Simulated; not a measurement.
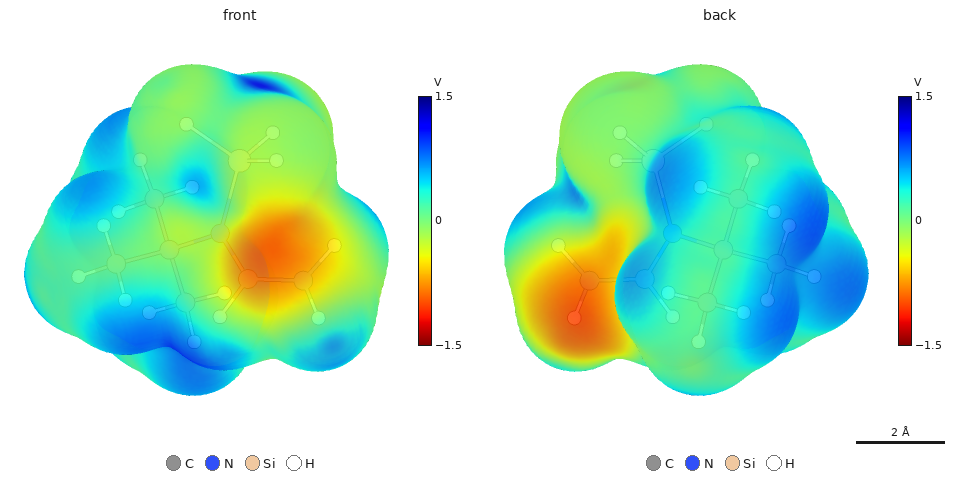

Figure 1: C6H15NSi. The molecular electrostatic potential painted on the density surface at 0.002 e/bohr³, seen from the front and from behind; the colour scale runs from red (negative) to blue (positive).

Geometry: PBE0-D4/def2-TZVP.

These are results of RKS PBE0-D4/def2-TZVPP, not measurements.

```tsv
atom	x (Å)	y (Å)	z (Å)
C	-0.3680	-2.2844	-1.8086
C	-0.3181	-1.5790	-0.6788
N	0.2683	-0.3339	-0.4857
Si	1.6845	0.1163	-1.3913
C	-0.2664	0.4819	0.6315
C	0.2151	-0.0786	1.9683
C	-1.7932	0.4977	0.5777
C	0.2148	1.9215	0.4843
H	-0.8034	-3.2742	-1.8019
H	0.0247	-1.9170	-2.7490
H	-0.7652	-2.0100	0.2142
H	2.1952	-1.1034	-2.0557
H	1.4196	1.1541	-2.4257
H	2.7409	0.6529	-0.4910
H	1.3060	-0.0544	2.0213
H	-0.1830	0.5080	2.8000
H	-0.1079	-1.1127	2.1065
H	-2.1359	0.8633	-0.3926
H	-2.1843	1.1577	1.3552
H	-2.2232	-0.4922	0.7355
H	-0.2167	2.5327	1.2791
H	-0.0997	2.3438	-0.4731
H	1.3004	2.0033	0.5654
```

Describe the electrostatic potential map.

Answer. The most negative region (about −1.0 V) lies over the π face of C1 and C2, the most positive (about +0.9 V) over Si4, H11, H17 and H21.

Cost: the PBE0-D4/def2-TZVPP single point behind this (23 atoms in its input) took 6.5 s of wall time on one NVIDIA H100 GPU, with 4 threads of AMD EPYC 7R13. Command: `dft run in.yaml --threads 4 --pin off --events-out ev --progress --plain --max-ram 66560MiB --backend cuda --devices 0, --max-vram 37GiB`. The host and GPU were shared, and the program was a development build.
